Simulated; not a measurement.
# Geometry relaxation of Mo

The run: geometry relaxation of Mo (Im-3m, 1 atom in the cell). Method and program: DFT, PBEsol, PAW with the program's default frozen-core files, scalar-relativistic, no spin polarisation.

The structure was built on a prototype by a generator; it need not be a known phase. It belongs to a series of runs on one base structure; here: bulk cell relaxed. Figures and captions count atoms from 1; the log counts them from 0 in places.

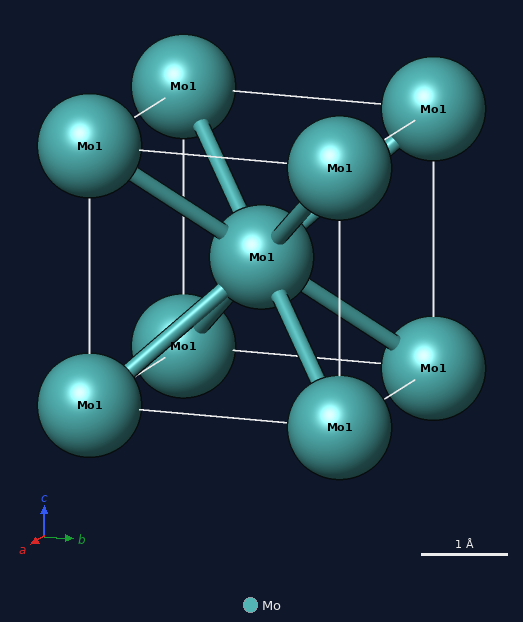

The starting structure (ball-and-stick view of the cell 2 times as large as that of the calculation, set on its symmetry axes, seen slightly off an axis; atoms are numbered from 1 in the order of the input). Near neighbours in the crystal (not all of them lie inside the picture): Mo has 8 Mo at 2.71 Å.

Input:
```yaml
crystal:
  lattice:
    - [-1.5658111118, 1.5658111118, 1.5658111118]
    - [1.5658111118, -1.5658111118, 1.5658111118]
    - [1.5658111118, 1.5658111118, -1.5658111118]
  atoms:
    - { symbol: Mo, position: [0.0, 0.0, 0.0] }
kpoints:
  mp_grid: { grid: [19, 19, 19] }
scf:
  occupations: { method: fermi_dirac, width: 0.05 }
hamiltonian:
  xc: pbesol
  pseudopotentials: { kind: paw }
output:
  forces: true
  stress: true
relax:
  f_tol: 0.005
  max_steps: 40
  cell: {}
```

Run on 1 thread of Intel Xeon (Granite Rapids), 64 GiB of memory available, shared host.

Launched with:
```bash
dft run input.yaml --threads 1 --pin off --max-ram 3584MiB --backend cpu --events-out ev --progress --plain --runs-dir out
```

The program's output:
```
Engine: dft, x86_64-unknown-linux-gnu
Pseudopotentials: kind: paw
Pseudopotential: Mo, paw, valence charge 14, recommended cutoff 420 eV (normal), Mo.paw
Functional definition: PBEsol
  exchange = pbesol_x
  correlation = pbesol_c
Crystal: 1 atoms, lattice volume = 15.356 Å³
Basis set: ecut = 420 eV, 321 PW (Γ), exchange–correlation on 40×40×40 points (8 copies of the dense FFT grid, shifted against one another)
Bands: 11, of which v1, the nominal top of the filled ones, is band 7 counted from 1 (6 counted from 0)
Symmetry: 48 space group operations
Space group: Im-3m (ITA 229), of the structure as read, at distance tolerance 2.5e-5 Å
k-points: 220 of 6859
Non-local potential: Mo, projectors of the file, l = 0: 3, l = 1: 2, l = 2: 2, l = 3: 1
PAW form: soft (Blöchl's): semilocal exchange-correlation on the pseudo side does not see the compensation charge
PAW frozen core: Mo, regenerated for the run's functional, and the local potential with it (the file was generated under x = pbe(κ = 0.804, μ = 0.2195149727645171), c = pbe(β = 0.06672455060314922))
PAW one-centre angular grid: Mo, 590 points (default); XC on 64 Gauss nodes
Initial density: superposition of atomic densities (neutral atoms: chi_scale 0, normalization atom), corrected by the library's trained network
Initial wavefunctions: pseudopotential atomic-orbital guess
Functional: x = pbesol(κ = 0.804, μ = 0.12345679012345678), c = pbesol(β = 0.046)
SCF iter   1: F=—  HF=-4897.474200 eV  |F-HF|=—  |Δ(HF+E_count)|=         —  Δρ=6.17e-3  dr2=4.07e-3  ethr=1.77e-3  ⟨swp⟩=5.0  Hψ=14311  notcnv=0
preconditioner: auto → none  [metal: Δε(μ)=0.050 eV  Ē_g=8.502 eV  σ=0.050 eV  W_gap=0.24  n_scr=0 (ndim 8)  ℏωp=23.2 eV  f_vac=0.000  D(μ)=0.61/eV (n_scr^D=0)]
SCF iter   2: F=—  HF=-4897.472816 eV  |F-HF|=—  |Δ(HF+E_count)|=   1.38e-3  Δρ=2.23e-3  dr2=2.04e-4  ethr=2.91e-5  ⟨swp⟩=2.4  Hψ=5612  notcnv=0  defer=1
SCF iter   3: F=—  HF=-4897.472796 eV  |F-HF|=—  |Δ(HF+E_count)|=   1.96e-5  Δρ=9.25e-4  dr2=3.33e-5  ethr=1.46e-6  ⟨swp⟩=1.2  Hψ=2569  notcnv=0  defer=1
SCF iter   4: F=—  HF=-4897.472796 eV  |F-HF|=—  |Δ(HF+E_count)|=   9.89e-8  Δρ=4.39e-5  dr2=9.84e-8  ethr=2.38e-7  ⟨swp⟩=1.4  Hψ=2998  notcnv=0  defer=1
iter 5 did not close the SCF: its close was put off for the readings that it lacked (scf_convergence_deferred on its scf_iter line)
SCF iter   5: F=-4897.472797 eV  HF=-4897.472797 eV  |F-HF|=1.24e-9  |Δ(HF+E_count)|=   6.34e-8  Δρ=5.64e-6  dr2=2.60e-9  ethr=7.03e-10  ⟨swp⟩=2.2  Hψ=3413  notcnv=0  defer=1
SCF iter   6: F=-4897.472797 eV  HF=-4897.472797 eV  |F-HF|=9.09e-12  |Δ(HF+E_count)|=  4.58e-10  Δρ=1.03e-6  dr2=6.28e-11  ethr=1.86e-11  ⟨swp⟩=1.8  Hψ=7215  notcnv=0
SCF 1 converged in 6 iterations: F = -4897.472797 eV  dr2 = 6.28e-11
  greatest PAW one-centre occupation: 0.999 electrons in one spin orbital (limit 2), on the Mo atom at site 0 (counted from 0), in its partial waves of l = 0
relax step   1: F+E_penalty+E_count = -4897.47279650 eV  Δ(F+E_penalty+E_count) = +0.000e0 eV  max|allowed force component| = 0.000e0 eV/Å  Δτ_max = 0.0000 Å  P = -0.594 GPa  Ω = 15.356 Å³  (6 SCF iters, dr2 threshold 1.00e-7 eV, accepted)
Crystal: 1 atoms, lattice volume = 15.262 Å³
Initial density: handed on by an earlier stage of this run
Initial wavefunctions: those handed on with the density
iter 1 solved again at ethr=6.27e-8 eV; its pass at ethr=3.10e-3 eV (dr2=8.78e-6 eV) is discarded
SCF iter   1: F=—  HF=-4897.472658 eV  |F-HF|=—  |Δ(HF+E_count)|=         —  Δρ=3.53e-4  dr2=6.27e-6  ethr=6.27e-8  ⟨swp⟩=2.1  Hψ=16992  notcnv=0
preconditioner: auto → none  [metal: Δε(μ)=0.037 eV  Ē_g=8.540 eV  σ=0.050 eV  W_gap=0.18  n_scr=0 (ndim 8)  ℏωp=23.3 eV  f_vac=0.000  D(μ)=0.62/eV (n_scr^D=0)]
SCF iter   2: F=—  HF=-4897.472660 eV  |F-HF|=—  |Δ(HF+E_count)|=   2.58e-6  Δρ=1.75e-4  dr2=1.44e-6  ethr=4.48e-8  ⟨swp⟩=1.0  Hψ=2420  notcnv=0
SCF iter   3: F=-4897.472661 eV  HF=-4897.472661 eV  |F-HF|=1.59e-8  |Δ(HF+E_count)|=   9.98e-7  Δρ=1.28e-5  dr2=1.90e-8  ethr=7.14e-10  ⟨swp⟩=3.0  Hψ=8696  notcnv=0
SCF 2 converged in 3 iterations: F = -4897.472661 eV  dr2 = 1.90e-8
relax step   2: F+E_penalty+E_count = -4897.47266125 eV  Δ(F+E_penalty+E_count) = +1.352e-4 eV  max|allowed force component| = 0.000e0 eV/Å  Δτ_max = 0.0000 Å  P = +1.123 GPa  Ω = 15.262 Å³  energy of the carried Pulay correction = +1.669e-5 eV  (3 SCF iters, dr2 threshold 1.00e-7 eV, rejected (line search))
Crystal: 1 atoms, lattice volume = 15.323 Å³
iter 1 solved again at ethr=2.80e-8 eV; its pass at ethr=3.10e-3 eV (dr2=3.92e-6 eV) is discarded
SCF iter   1: F=—  HF=-4897.472862 eV  |F-HF|=—  |Δ(HF+E_count)|=         —  Δρ=2.32e-4  dr2=2.69e-6  ethr=2.80e-8  ⟨swp⟩=2.1  Hψ=16923  notcnv=0
preconditioner: auto → none  [metal: Δε(μ)=0.025 eV  Ē_g=8.505 eV  σ=0.050 eV  W_gap=0.12  n_scr=0 (ndim 8)  ℏωp=23.2 eV  f_vac=0.000  D(μ)=0.63/eV (n_scr^D=0)]
SCF iter   2: F=—  HF=-4897.472864 eV  |F-HF|=—  |Δ(HF+E_count)|=   2.13e-6  Δρ=1.13e-4  dr2=6.16e-7  ethr=1.92e-8  ⟨swp⟩=1.0  Hψ=2420  notcnv=0
SCF iter   3: F=—  HF=-4897.472863 eV  |F-HF|=—  |Δ(HF+E_count)|=   6.57e-7  Δρ=4.13e-6  dr2=6.51e-10  ethr=4.40e-9  ⟨swp⟩=1.0  Hψ=2420  notcnv=0
SCF iter   4: F=—  HF=-4897.472863 eV  |F-HF|=—  |Δ(HF+E_count)|=  7.79e-10  Δρ=7.48e-7  dr2=8.26e-11  ethr=4.65e-12  ⟨swp⟩=2.0  Hψ=3970  notcnv=0
SCF iter   5: F=-4897.472863 eV  HF=-4897.472863 eV  |F-HF|=9.09e-13  |Δ(HF+E_count)|=  2.91e-11  Δρ=2.11e-7  dr2=4.09e-12  ethr=1.00e-12  ⟨swp⟩=3.2  Hψ=10303  notcnv=0
SCF 3 converged in 5 iterations: F = -4897.472863 eV  dr2 = 4.09e-12
relax step   3: F+E_penalty+E_count = -4897.47286322 eV  Δ(F+E_penalty+E_count) = -6.672e-5 eV  max|allowed force component| = 0.000e0 eV/Å  Δτ_max = 0.0000 Å  P = -0.004 GPa  Ω = 15.323 Å³  energy of the carried Pulay correction = +5.784e-6 eV  (5 SCF iters, accepted)
Initial wavefunctions: pseudopotential atomic-orbital guess (no wavefunctions were taken with the density)
iter 1 solved again at ethr=2.81e-8 eV; its pass at ethr=3.10e-3 eV (dr2=3.94e-6 eV) is discarded
SCF iter   1: F=—  HF=-4897.472859 eV  |F-HF|=—  |Δ(HF+E_count)|=         —  Δρ=2.70e-6  dr2=1.32e-10  ethr=2.81e-8  ⟨swp⟩=3.2  Hψ=21372  notcnv=0
eigensolver tolerance schedule: the retry pair's looser diagonalisation over-reported the residual by 29907.77 of it (diagonalisation noise at 0.37 of the residual, at the tolerance the schedule requests for it); recorded, not acted on — ethr = c·dr2/N_el stays at c = 1.0e-1
preconditioner: auto → none  [metal: Δε(μ)=0.025 eV  Ē_g=8.505 eV  σ=0.050 eV  W_gap=0.12  n_scr=0 (ndim 8)  ℏωp=23.2 eV  f_vac=0.000  D(μ)=0.62/eV (n_scr^D=0)]
SCF iter   2: F=—  HF=-4897.472859 eV  |F-HF|=—  |Δ(HF+E_count)|=   1.55e-7  Δρ=1.49e-6  dr2=4.47e-11  ethr=1.00e-12  ⟨swp⟩=2.8  Hψ=4517  notcnv=0
SCF iter   3: F=—  HF=-4897.472859 eV  |F-HF|=—  |Δ(HF+E_count)|=  2.00e-11  Δρ=3.58e-7  dr2=1.13e-11  ethr=1.00e-12  ⟨swp⟩=2.8  Hψ=3929  notcnv=0
SCF iter   4: F=-4897.472859 eV  HF=-4897.472859 eV  |F-HF|=9.09e-13  |Δ(HF+E_count)|=  6.37e-12  Δρ=1.46e-7  dr2=1.09e-12  ethr=1.00e-12  ⟨swp⟩=4.9  Hψ=8439  notcnv=0
SCF 4 converged in 4 iterations: F = -4897.472859 eV  dr2 = 1.09e-12
relax step   4: F+E_penalty+E_count = -4897.47285862 eV  Δ(F+E_penalty+E_count) = +4.608e-6 eV  max|allowed force component| = 0.000e0 eV/Å  Δτ_max = 0.0000 Å  P = -0.004 GPa  Ω = 15.323 Å³  stress off target by 4.35e-3 GPa  SCF on the basis re-selected at this cell (its energy is not comparable with the rows above)  (4 SCF iters)
```

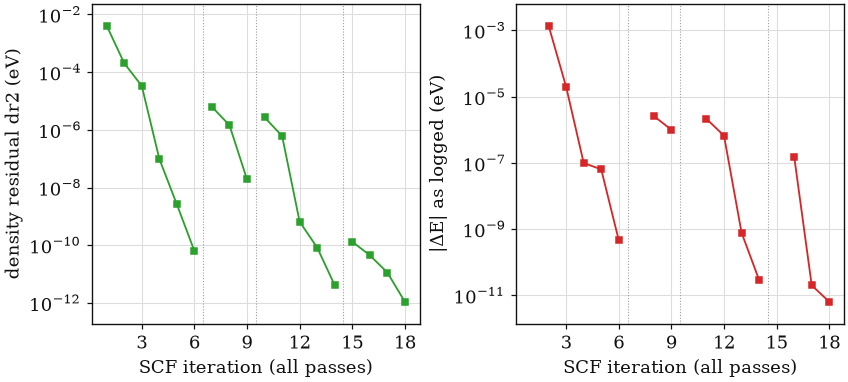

Convergence of the self-consistent field: density residual dr2 and size of the energy change against the SCF iteration. The dotted lines part the SCF passes of the relaxation: geometry steps, rejected trials and re-solves on a re-selected basis. The passes take 6, 3, 5 and 4 iterations.

```
basis re-selected at this cell: Δ(F+E_penalty+E_count) = +4.608e-6 eV, ΔP = +0.000 GPa vs the last step (what re-selecting the basis moved, of the pressure what is left beyond the Pulay correction that the steps carried, after the strain that the cell walked since its last selection, with what the two solves' SCF thresholds leave and, on support functions, any second-order correction that the steps lacked; it is no measure of the basis error at this ecutwfc). This SCF's stress stands 4.35e-3 GPa from its target on what of the cell is left free (relax.cell.stress_tol is 5.00e-2 GPa) and its largest allowed force component is 0.00e0 eV/Å (relax.f_tol is 5.00e-3 eV/Å): within both
SCF converged after 4 iterations
Free energy (F): -4897.472859 eV
Harris-Foulkes:  -4897.472859 eV  (|F-HF|=9.09e-13)
Internal energy: -4897.467662 eV  (E = F + TS)
E sigma→0 (E₀):  -4897.470260 eV
Entropy (-TS):   -0.005196 eV (-5.196 meV/atom)
Fermi energy:    21.487467 eV
--- Per-component energies (eV) ---
  E_band       = -49.710869
  E_kinetic    = 441.625335
  E_local      = -770.656939  (includes V_loc(G=0)·N_el)
  E_nonlocal   = 144.559146
  E_hartree    = 254.418559
  E_xc         = -182.720784
  E_vxc        = -228.891875  (∫ρ·V_xc dr)
  E_paw        = -3143.836468  (= ΣΔE_a)
  E_vpaw       = -145.183715  (= ΣTr[D̂ρ^β])
  E_aug_tail   = 0.000041  (compensation charges beyond the density's cutoff)
  E_ewald      = -1641.065852
  E_core_change = 0.209299  (= ΣΔE_core)
  E_smearing   = -0.005196  (= −TS)
  E_closure    = 0.000000  (closes the sum)
  Σ components = -4897.472859   (vs F -4897.472859, Δ=0.00e0)
--- Forces (eV/Å), atoms counted from 1 ---
  atom   1  Mo    -0.00000000    -0.00000000     0.00000000
  max |Σ_I F_I| component: 1.03e-31 eV/Å
--- Stress (GPa, compression-positive) ---
       -0.004354      -0.000000       0.000000
        0.000000      -0.004354      -0.000000
        0.000000       0.000000      -0.004354
  P = ⅓ Tr σ = -0.0044 GPa (-0.044 kbar)
--- Relaxed structure (3 steps of the walk, 2 accepted, 1 SCFs on fresh bases) ---
  F+E_penalty+E_count = -4897.47285862 eV   max|allowed force component| = 0.000e0 eV/Å   (the final SCF, on the basis selected at the relaxed cell)
  cell:  # Å, volume = 15.3234 Å³
    - [-1.5647025378550279, 1.5647025378550279, 1.5647025378550279]
    - [1.5647025378550279, -1.5647025378550279, 1.5647025378550279]
    - [1.5647025378550279, 1.5647025378550279, -1.5647025378550279]
  atoms:
    - { symbol: Mo, position: [0.0, 0.0, 0.0] }
```

Trajectory as extended XYZ (Å, eV, eV/Å), 4 frames, from step=1 to step=4:
```
1
Lattice="-1.5658 1.5658 1.5658 1.5658 -1.5658 1.5658 1.5658 1.5658 -1.5658" Properties=species:S:1:pos:R:3:forces:R:3 step=1 energy=-4897.47280 pressure_GPa=-0.59
Mo    0.0000    0.0000    0.0000    0.0000   0.0000   0.0000
1
Lattice="-1.5626 1.5626 1.5626 1.5626 -1.5626 1.5626 1.5626 1.5626 -1.5626" Properties=species:S:1:pos:R:3:forces:R:3 step=2 energy=-4897.47266 pressure_GPa=1.12 accepted=F
Mo    0.0000    0.0000    0.0000    0.0000   0.0000   0.0000
1
Lattice="-1.5647 1.5647 1.5647 1.5647 -1.5647 1.5647 1.5647 1.5647 -1.5647" Properties=species:S:1:pos:R:3:forces:R:3 step=3 energy=-4897.47286 pressure_GPa=-0.00
Mo    0.0000    0.0000    0.0000    0.0000   0.0000   0.0000
1
Lattice="-1.5647 1.5647 1.5647 1.5647 -1.5647 1.5647 1.5647 1.5647 -1.5647" Properties=species:S:1:pos:R:3:forces:R:3 step=4 energy=-4897.47286 pressure_GPa=-0.00
Mo    0.0000    0.0000    0.0000    0.0000   0.0000   0.0000
```

Key numbers:

| quantity | value |
| --- | --- |
| outcome | converged |
| space group (tolerance 0.01 Å) | Im-3m (229) |
| electrons treated | 14 |
| free energy | −4897.4729 eV |
| Fermi energy | 21.487 eV |
| pressure | 0.00 GPa |
| final volume | 15.32 Å³ |
| largest force (length of the vector) at the end | under 0.001 eV/Å |
| final cell | a = 2.710 Å, b = 2.710 Å, c = 2.710 Å, α = 109.47°, β = 109.47°, γ = 109.47° |
| wall time | 3.6 s |
| peak memory | 0.37 GiB |
